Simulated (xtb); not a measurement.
# GaSiH4O (SMILES [SiH3][O][GaH]): GFN2-xTB

Aim: the vertical ionisation energy of GaSiH4O at GFN2-xTB, from 2 runs. 

Program for the calculation: xtb 6.7.1.

9 further runs of the same task are left out: 9 set aside as unsound or not needed.

## (1) The molecule

GaSiH4O has 7 atoms, charge 0, and is taken as a doublet. SMILES: `[SiH3][O][GaH]`. Geometry: relaxed at PBE0-D4/def2-TZVP. This is one conformer, not always the lowest.

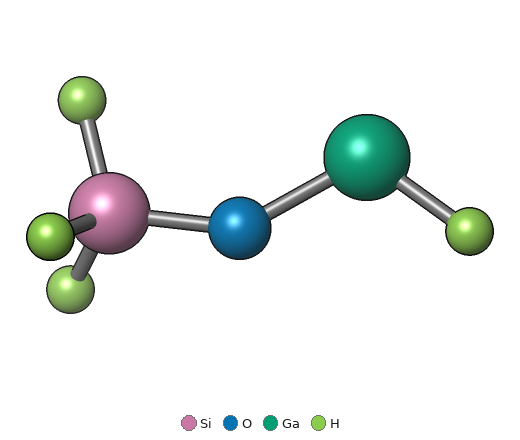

Viewed from a chosen angle; silicon pink, oxygen blue, gallium teal, hydrogen green.

## (2) Energy and gradient at GFN2-xTB

The input, .CHRG:

```
0
```

The input, .UHF:

```
1
```

The input, struc.tmol:

```
$coord
     -1.714170567648      1.089805056072     -0.462038037471  si
      0.532335849307     -0.709403187185      0.643262772823  o
      3.727106835599     -1.692816662440      0.090328908757  ga
     -3.966535135589     -0.469218996745     -1.093584508321  h
     -0.895163265235      2.451730674089     -2.788857814723  h
     -2.448518139678      2.998050496719      1.466994390547  h
      4.764944423244     -3.667958407899      2.143705315775  h
$end
```

Run with:

```
$ xtb struc.tmol --json --gfn 2 --grad > out.txt
```

The program printed, cut to the lines that bear on the results:

```text
* xtb version 6.7.1
[...]
          :  # basis functions                  28          :
[...]
          :  # electrons                        17          :
[...]
          :  Hamiltonian                  GFN2-xTB          :
[...]
          :  net charge                          0          :
          :  unpaired electrons                  1          :
[...]
   *** convergence criteria satisfied after 12 iterations ***
[...]
         ::                     SUMMARY                     ::
         :::::::::::::::::::::::::::::::::::::::::::::::::::::
         :: total energy              -9.074727345860 Eh    ::
         :: gradient norm              0.033106315359 Eh/a0 ::
         :: HOMO-LUMO gap              4.674868334073 eV    ::
         ::.................................................::
         :: SCC energy                -9.115879323755 Eh    ::
         :: -> isotropic ES            0.048007153101 Eh    ::
         :: -> anisotropic ES          0.004240773331 Eh    ::
         :: -> anisotropic XC          0.000915104378 Eh    ::
         :: -> dispersion             -0.003671203235 Eh    ::
         :: repulsion energy           0.041151977895 Eh    ::
         :: add. restraining           0.000000000000 Eh    ::
         :: total charge               0.000000000000 e     ::
         :::::::::::::::::::::::::::::::::::::::::::::::::::::
[...]
         9        1.0000           -0.3444676              -9.3734 (HOMO)
        10                         -0.1726693              -4.6986 (LUMO)
[...]
     #   Z          covCN         q      C6AA      α(0)
     1  14 si       3.586     0.520    97.816    19.009
     2   8 o        1.524    -0.468    22.317     6.372
     3  31 ga       1.727     0.296   212.599    32.788
     4   1 h        0.911    -0.096     5.437     3.647
     5   1 h        0.910    -0.101     5.613     3.706
     6   1 h        0.911    -0.096     5.440     3.648
     7   1 h        0.887    -0.054     4.214     3.213
[...]
     #   Z sym  total        # sym  WBO       # sym  WBO       # sym  WBO
 ---------------------------------------------------------------------------
     1  14 si   3.835 --     2 o    1.088     6 h    0.882     4 h    0.882
                             5 h    0.872
     2   8 o    2.348 --     3 ga   1.092     1 si   1.088
     3  31 ga   2.007 --     2 o    1.092     7 h    0.794
     4   1 h    0.991 --     1 si   0.882
     5   1 h    0.990 --     1 si   0.872
     6   1 h    0.991 --     1 si   0.882
     7   1 h    0.887 --     3 ga   0.794
 ---------------------------------------------------------------------------
[...]
molecular dipole:
                 x           y           z       tot (Debye)
 q only:        0.412       0.105      -0.385
   full:        0.796      -0.039      -0.417       2.287
molecular quadrupole (traceless):
[...]
          | TOTAL ENERGY               -9.074727345860 Eh   |
          | GRADIENT NORM               0.033106315359 Eh/α |
          | HOMO-LUMO GAP               4.674868334073 eV   |
           -------------------------------------------------
[...]
```

Standard error:

```text
normal termination of xtb
```

Run time: 0.034 s. Hardware: 1 thread of Intel Xeon Platinum 8375C at 2.90GHz (Ice Lake), shared host.

## (3) The singlet cation at the same level

struc.tmol is that of step 2.

Run with:

```
$ xtb --chrg 1 --grad --parallel 1 -- struc.tmol > xtb.out 2> xtb.err
```

The program printed, cut to the lines that bear on the results:

```text
* xtb version 6.7.1
[...]
          :  # basis functions                  28          :
[...]
          :  # electrons                        16          :
[...]
          :  Hamiltonian                  GFN2-xTB          :
[...]
          :  net charge                          1          :
          :  unpaired electrons                  0          :
[...]
   *** convergence criteria satisfied after 17 iterations ***
[...]
         ::                     SUMMARY                     ::
         :::::::::::::::::::::::::::::::::::::::::::::::::::::
         :: total energy              -8.618615081316 Eh    ::
         :: gradient norm              0.047512425515 Eh/a0 ::
         :: HOMO-LUMO gap              0.401010070630 eV    ::
         ::.................................................::
         :: SCC energy                -8.659767059211 Eh    ::
         :: -> isotropic ES            0.142630267256 Eh    ::
         :: -> anisotropic ES         -0.003640775707 Eh    ::
         :: -> anisotropic XC          0.001386458498 Eh    ::
         :: -> dispersion             -0.002755250792 Eh    ::
         :: repulsion energy           0.041151977895 Eh    ::
         :: add. restraining           0.000000000000 Eh    ::
         :: total charge               1.000000000000 e     ::
         :::::::::::::::::::::::::::::::::::::::::::::::::::::
[...]
         8        1.9991           -0.5768448             -15.6967 (HOMO)
         9        0.0009           -0.5621080             -15.2957 (LUMO)
[...]
     #   Z          covCN         q      C6AA      α(0)
     1  14 si       3.586     0.549    97.112    18.940
     2   8 o        1.524    -0.398    20.908     6.168
     3  31 ga       1.727     0.585   205.519    32.238
     4   1 h        0.911     0.012     2.865     2.648
     5   1 h        0.910     0.033     2.542     2.494
     6   1 h        0.911     0.011     2.869     2.650
     7   1 h        0.887     0.207     1.066     1.616
[...]
molecular dipole:
                 x           y           z       tot (Debye)
 q only:        1.911      -0.759      -0.102
   full:        2.916      -0.970      -0.411       7.881
molecular quadrupole (traceless):
[...]
          | TOTAL ENERGY               -8.618615081316 Eh   |
          | GRADIENT NORM               0.047512425515 Eh/α |
          | HOMO-LUMO GAP               0.401010070630 eV   |
           -------------------------------------------------
[...]
```

Standard error:

```text
normal termination of xtb
```

Wall time 0.034 s (1 thread of Intel Xeon Platinum 8375C at 2.90GHz (Ice Lake), shared host).

## (4) Results

At GFN2-xTB:

```
                                          quantity         value
                     doublet GaSiH4O: total energy   -9.07473 Eh
                    doublet GaSiH4O: dipole moment        2.29 D
      doublet GaSiH4O: HOMO energy (partly filled)      -9.37 eV
                      doublet GaSiH4O: LUMO energy      -4.70 eV
                doublet GaSiH4O: dispersion energy  -9.64 kJ/mol
         doublet GaSiH4O: largest force on an atom    1.002 eV/Å
   doublet GaSiH4O: mean polarisability (D4 model)    72.4 bohr³
                      singlet cation: total energy   -8.61862 Eh
                       singlet cation: HOMO energy     -15.70 eV
                       singlet cation: LUMO energy     -15.30 eV
                     singlet cation: HOMO–LUMO gap       0.40 eV
                 singlet cation: dispersion energy  -7.23 kJ/mol
          singlet cation: largest force on an atom    1.791 eV/Å
    singlet cation: mean polarisability (D4 model)    66.8 bohr³
vertical ionisation energy (to the singlet cation)     12.411 eV
```

In words: The vertical ionisation energy comes to 12.41 eV (286 kcal/mol). The largest force (doublet GaSiH4O) is 1.00 eV/Å: the shape isn't a stationary point for this species at this level. Only the singlet of the ionised species was computed; a triplet could lie lower. No empirical shift is applied, and without it xTB methods put this difference several eV too high. Mulliken charges (singlet cation) run from -0.40 on O2 to +0.59 on Ga3.
